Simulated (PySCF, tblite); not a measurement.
# CH₄O: protonation

What do calculations give for the protonation of CH₄O (`CO`)?

Computed with tblite 0.8.0 and PySCF 2.14.0 and routines of our own; the level stands in each step. Atoms count from 0.

### Step 1. The system as given

6 atoms, charge 0, multiplicity 1; geometry from: start built from the parent or by distance geometry.

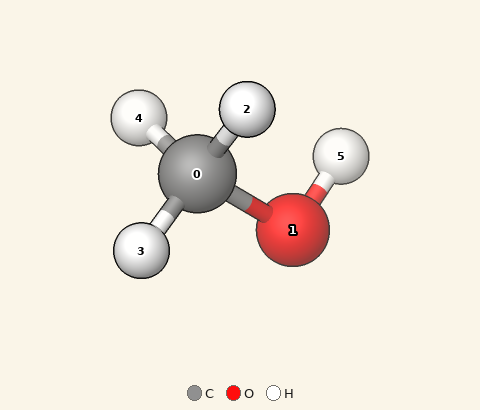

The starting geometry (carbon grey, oxygen red, hydrogen white).

### Step 2. Geometry optimisation with GFN2-xTB

Job settings and geometry (Å):

```
{"job": {"kind": "relax", "xc": "GFN2-xTB", "basis": "xTB"}, "charge": 0, "multiplicity": 1}
C     -0.380800    -0.017100    -0.008100
O      0.874300    -0.419400    -0.419400
H     -0.376200    -0.127200     1.109900
H     -1.120600    -0.649200    -0.530900
H     -0.486800     1.047600    -0.293600
H      1.496300     0.169300     0.098900
```

Run with:

```console
OMP_NUM_THREADS=1 python redox_run.py task.json out
```

This one command runs all jobs of the session in turn.

The log of the run:

```text
step      E/eV     max force
  0    -223.66620    2.107
  1    -223.74555    0.814
  2    -223.77462    0.591
  3    -223.81983    0.425
  4    -223.82683    0.355
  5    -223.83480    0.351
  6    -223.83998    0.320
  7    -223.84251    0.132
  8    -223.84318    0.095
  9    -223.84352    0.054
 10    -223.84375    0.052
 11    -223.84388    0.026
 12    -223.84393    0.017
 13    -223.84394    0.011
 14    -223.84395    0.012
 15    -223.84397    0.014
 16    -223.84398    0.014
 17    -223.84400    0.014
 18    -223.84402    0.019
 19    -223.84404    0.022
 20    -223.84406    0.019
 21    -223.84408    0.013
 22    -223.84408    0.004
```

Relaxation path:

```csv
step,energy from step 0 (eV),largest force (eV/Å)
0,0.0000,2.1069
1,-0.0794,0.8138
2,-0.1084,0.5913
3,-0.1536,0.4254
4,-0.1606,0.3550
5,-0.1686,0.3511
6,-0.1738,0.3197
7,-0.1763,0.1320
8,-0.1770,0.0948
9,-0.1773,0.0537
10,-0.1775,0.0517
11,-0.1777,0.0265
12,-0.1777,0.0168
13,-0.1777,0.0112
14,-0.1778,0.0122
15,-0.1778,0.0144
16,-0.1778,0.0142
17,-0.1778,0.0136
18,-0.1778,0.0188
19,-0.1778,0.0223
20,-0.1779,0.0186
21,-0.1779,0.0127
22,-0.1779,0.0037
```

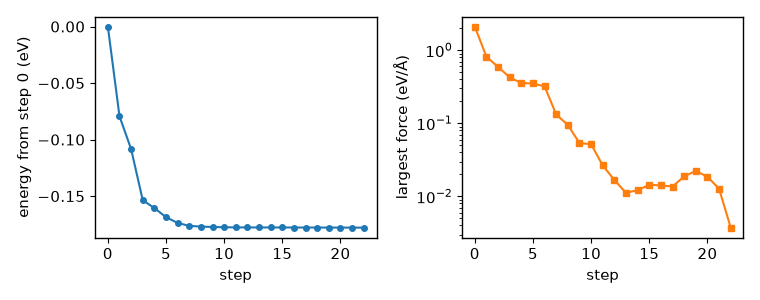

Energy and force, step by step.

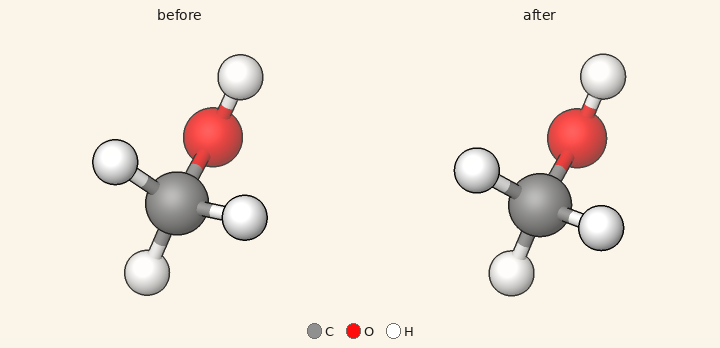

The geometry before (left) and after (right).

Distances of close pairs at the start and the end, largest changes first:

```csv
bond,before (Å),after (Å),change (Å)
O1–H5,1.001,0.963,-0.038
C0–H2,1.123,1.095,-0.028
C0–O1,1.381,1.406,+0.026
C0–H3,1.105,1.088,-0.016
C0–H4,1.107,1.095,-0.012
```

The end geometry stands in the next job.

### Step 3. Infrared spectrum with GFN2-xTB

Job settings and geometry (Å):

```
{"job": {"kind": "ir", "xc": "GFN2-xTB", "basis": "xTB"}, "charge": 0, "multiplicity": 1}
C     -0.361582     0.001303     0.009787
O      0.915042    -0.416828    -0.405979
H     -0.494236    -0.115248     1.090892
H     -1.078634    -0.635993    -0.504234
H     -0.555053     1.044530    -0.262466
H      1.580708     0.126217     0.028851
```

The log of the run:

```text
mode    cm-1     km/mol
  1     373.6    152.29
  2    1030.9     86.43
  3    1091.3     25.84
  4    1140.2      2.85
  5    1314.6     67.99
  6    1416.5      3.39
  7    1485.2      4.70
  8    1489.7      1.38
  9    2919.4     68.14
 10    2938.9     54.81
 11    3034.2     17.68
 12    3558.7      7.80
ZPE 130.353  H(298)-E 141.433  G(298)-E 70.778 kJ/mol  S 236.98 J/(mol K)
```

The strongest bands and the atoms that carry them (share of the mass-weighted mode):

```csv
cm⁻¹,km/mol,atoms
374,152.3,H5 74 %
1031,86.4,"H3 36 %, H5 25 %, O1 13 %, C0 11 %"
1091,25.8,"C0 45 %, O1 33 %, H5 11 %"
1315,68.0,"H5 54 %, C0 13 %, H3 13 %, O1 11 %"
2919,68.1,"H2 46 %, H4 45 %"
2939,54.8,"H4 49 %, H2 47 %"
3034,17.7,H3 93 %
3559,7.8,H5 94 %
```

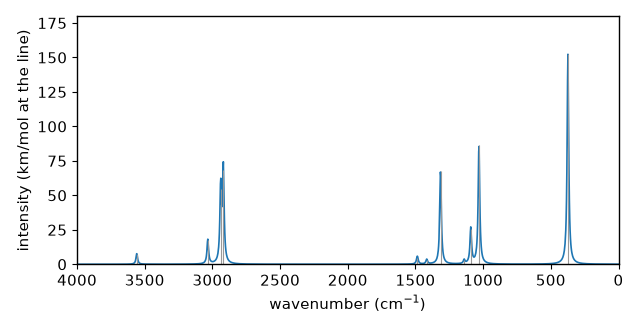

The infrared spectrum from these modes, unscaled. Lines are broadened to a width of 14 cm⁻¹ (Lorentzian).

### Step 4. Geometry optimisation at PBE0-D3(BJ)/def2-SVP

The job, as its differences from that of step 3:

```diff
@@ -1,2 +1,2 @@
-{"job": {"kind": "ir", "xc": "GFN2-xTB", "basis": "xTB"}, "charge": 0, "multiplicity": 1}
+{"job": {"xc": "PBE0", "basis": "def2-SVP", "d3": "d3bj", "grid": 1, "kind": "geom"}, "charge": 0, "multiplicity": 1}
 C     -0.361582     0.001303     0.009787
```

The log of the run:

```text
step   0  E = -115.49965673  max force = 0.018833
step   1  E = -115.50022481  max force = 0.003003
step   2  E = -115.50023535  max force = 0.000176
optimisation converged
```

Run time: 1.2 s. Hardware: 1 thread of Arm Neoverse V2, shared host.

Step by step:

```csv
step,energy from step 0 (eV),largest force component (eV/Å)
0,0.0000,0.9684
1,-0.0155,0.1544
2,-0.0157,0.0091
```

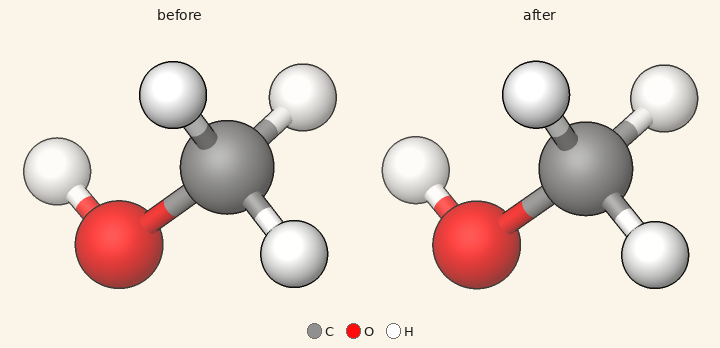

Before and after, at one scale.

Distances of close pairs at the start and the end, largest changes first:

```csv
bond,before (Å),after (Å),change (Å)
C0–H4,1.095,1.108,+0.013
C0–H2,1.095,1.108,+0.013
C0–H3,1.088,1.100,+0.012
C0–O1,1.406,1.397,-0.009
O1–H5,0.963,0.962,-0.001
```

The final coordinates are the input of the step that follows.

```csv
at the end point,value
point group (found at 0.08 Å tolerance),Cs
"rotational constants (GHz, main isotopes)","127.5, 25.254, 24.360"
dipole moment (D),1.64
```

### Step 5. Harmonic vibrations (CH4O): PBE0-D3(BJ)/def2-SVP

Job settings and geometry (Å):

```
{"job": {"xc": "PBE0", "basis": "def2-SVP", "d3": "d3bj", "grid": 2, "kind": "hessian"}, "charge": 0, "multiplicity": 1}
C     -0.341602    -0.008036     0.007169
O      0.928954    -0.404717    -0.417888
H     -0.497537    -0.128995     1.097672
H     -1.079888    -0.647119    -0.500059
H     -0.583004     1.041702    -0.253569
H      1.579417     0.149442     0.022940
```

The log of the run:

```text
coarse grid: 4656 points
cycle   1  E = -115.4183328846  dE =  6.192e-02  |g| = 5.665e-01  |ddm| = 2.148e+00
cycle   2  E = -115.3710922372  dE =  4.724e-02  |g| = 7.627e-01  |ddm| = 1.014e+00
cycle   3  E = -115.4789247499  dE = -1.078e-01  |g| = 3.889e-02  |ddm| = 6.075e-01
cycle   4  E = -115.4791869474  dE = -2.622e-04  |g| = 1.510e-02  |ddm| = 3.516e-02
cycle   5  E = -115.4792404392  dE = -5.349e-05  |g| = 3.734e-03  |ddm| = 1.487e-02
cycle   6  E = -115.4792435982  dE = -3.159e-06  |g| = 1.936e-04  |ddm| = 2.931e-03
final grid: 43904 points
cycle   7  E = -115.5002101809  dE = -9.183e-06  |g| = 6.370e-03  |ddm| = 1.293e-02
cycle   8  E = -115.5002050306  dE =  5.150e-06  |g| = 8.253e-03  |ddm| = 9.654e-03
cycle   9  E = -115.5002186309  dE = -1.360e-05  |g| = 5.181e-04  |ddm| = 5.474e-03
cycle  10  E = -115.5002186891  dE = -5.822e-08  |g| = 6.684e-05  |ddm| = 4.818e-04
cycle  11  E = -115.5002186900  dE = -9.001e-10  |g| = 7.620e-06  |ddm| = 4.887e-05
cycle  12  E = -115.5002186900  dE = -1.108e-11  |g| = 7.452e-07  |ddm| = 7.815e-06
converged SCF energy = -115.5002186900

mode    cm-1
  1     339.2
  2    1076.5
  3    1145.7
  4    1178.3
  5    1369.2
  6    1470.7
  7    1475.7
  8    1496.6
  9    2990.6
 10    3052.3
 11    3141.6
 12    3898.4
ZPE 135.386  H(298)-E 146.521  G(298)-E 75.728 kJ/mol  S 237.44 J/(mol K)
```

Run time: 7.2 s. Hardware: 1 thread of Arm Neoverse V2, shared host; peak memory 0.63 GiB.

Zero-point energy 135.39 kJ/mol (xTB gave 130.35).

### Step 6. Single point (CH₄O): wB97X-D3(BJ)/def2-TZVP

Geometry: PBE0-D3(BJ)/def2-SVP.

Job settings and geometry (Å):

```
{"job": {"kind": "sp", "xc": "wB97X", "basis": "def2-TZVP", "d3": "d3bj", "grid": 2}, "charge": 0, "multiplicity": 1}
C     -0.341602    -0.008036     0.007169
O      0.928954    -0.404717    -0.417888
H     -0.497537    -0.128995     1.097672
H     -1.079888    -0.647119    -0.500059
H     -0.583004     1.041702    -0.253569
H      1.579417     0.149442     0.022940
```

The log of the run:

```text
coarse grid: 4656 points
cycle   1  E = -115.7512898034  dE =  6.456e-02  |g| = 5.569e-01  |ddm| = 1.494e+00
cycle   2  E = -115.7529204018  dE = -1.631e-03  |g| = 5.854e-01  |ddm| = 5.556e-01
cycle   3  E = -115.8076912552  dE = -5.477e-02  |g| = 2.885e-02  |ddm| = 2.623e-01
cycle   4  E = -115.8078484905  dE = -1.572e-04  |g| = 6.165e-03  |ddm| = 1.974e-02
cycle   5  E = -115.8078595724  dE = -1.108e-05  |g| = 1.160e-03  |ddm| = 7.159e-03
cycle   6  E = -115.8078599570  dE = -3.846e-07  |g| = 4.737e-04  |ddm| = 1.587e-03
final grid: 43904 points
cycle   7  E = -115.8063660758  dE = -2.205e-05  |g| = 3.514e-03  |ddm| = 1.542e-02
cycle   8  E = -115.8063661920  dE = -1.162e-07  |g| = 3.401e-03  |ddm| = 2.871e-03
cycle   9  E = -115.8063679909  dE = -1.799e-06  |g| = 2.387e-04  |ddm| = 1.439e-03
cycle  10  E = -115.8063680019  dE = -1.106e-08  |g| = 9.983e-05  |ddm| = 2.142e-04
cycle  11  E = -115.8063680043  dE = -2.395e-09  |g| = 1.537e-05  |ddm| = 6.825e-05
converged SCF energy = -115.8063680043
```

Run time: 0.77 s. Hardware: 1 thread of Arm Neoverse V2, shared host.

### Step 7. Geometry optimisation with GFN2-xTB

This step treats CH₅O+, `C[OH2+]`.

Job settings and geometry (Å):

```
{"job": {"kind": "relax", "xc": "GFN2-xTB", "basis": "xTB"}, "charge": 1, "multiplicity": 1}
C     -0.325400    -0.014200     0.001900
O      0.918200    -0.396100    -0.440900
H     -0.480100    -0.136600     1.100900
H     -1.082400    -0.632500    -0.520700
H     -0.586200     1.037900    -0.242200
H      1.568400     0.147700     0.014200
H      1.031300    -1.149600    -1.066200
```

The log of the run:

```text
step      E/eV     max force
  0    -224.24388    3.582
  1    -224.37383    0.903
  2    -224.40099    0.715
  3    -224.44222    0.559
  4    -224.45819    0.514
  5    -224.47548    0.520
  6    -224.49135    0.654
  7    -224.52249    0.767
  8    -224.55020    0.781
  9    -224.58604    0.641
 10    -224.60671    0.454
 11    -224.61580    0.369
 12    -224.63213    0.562
 13    -224.63768    0.354
 14    -224.64222    0.151
 15    -224.64376    0.106
 16    -224.64457    0.108
 17    -224.64561    0.107
 18    -224.64656    0.094
 19    -224.64759    0.111
 20    -224.64875    0.124
 21    -224.65025    0.167
 22    -224.65247    0.190
 23    -224.65601    0.213
 24    -224.66131    0.267
 25    -224.66794    0.253
 26    -224.67269    0.140
 27    -224.67412    0.090
 28    -224.67448    0.072
 29    -224.67470    0.091
 30    -224.67500    0.033
 31    -224.67513    0.034
 32    -224.67519    0.042
 33    -224.67524    0.030
 34    -224.67529    0.018
 35    -224.67533    0.022
 36    -224.67535    0.023
 37    -224.67536    0.013
 38    -224.67537    0.005
```

The steps of the relaxation: (not every step is listed)

```csv
step,energy from step 0 (eV),largest force (eV/Å)
0,0.0000,3.5817
1,-0.1300,0.9031
2,-0.1571,0.7150
3,-0.1983,0.5587
4,-0.2143,0.5142
5,-0.2316,0.5204
6,-0.2475,0.6538
7,-0.2786,0.7670
8,-0.3063,0.7813
10,-0.3628,0.4544
12,-0.3882,0.5620
14,-0.3983,0.1510
16,-0.4007,0.1083
18,-0.4027,0.0941
20,-0.4049,0.1236
22,-0.4086,0.1902
24,-0.4174,0.2671
26,-0.4288,0.1396
28,-0.4306,0.0716
30,-0.4311,0.0332
32,-0.4313,0.0419
33,-0.4314,0.0301
34,-0.4314,0.0175
35,-0.4315,0.0216
36,-0.4315,0.0228
37,-0.4315,0.0132
38,-0.4315,0.0046
```

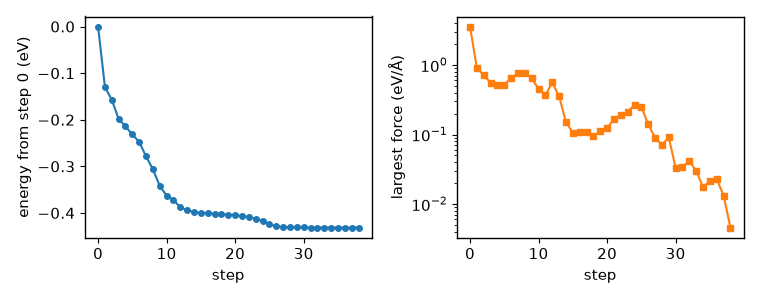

Energy and largest force along the relaxation.

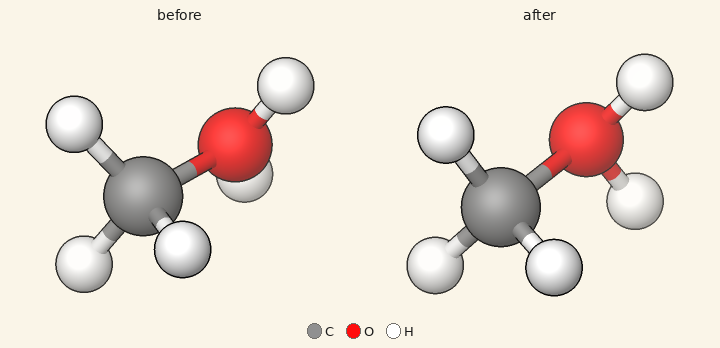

Before and after, at one scale.

Close pairs (by a distance rule), those that changed most:

```csv
bond,before (Å),after (Å),change (Å)
C0–O1,1.374,1.463,+0.089
C0–H2,1.117,1.089,-0.028
C0–H4,1.111,1.089,-0.022
O1–H5,0.962,0.982,+0.020
C0–H3,1.108,1.089,-0.020
O1–H6,0.986,0.982,-0.004
```

The next job starts from the end point, and lists it.

(Part 1 of 2 ends here.)
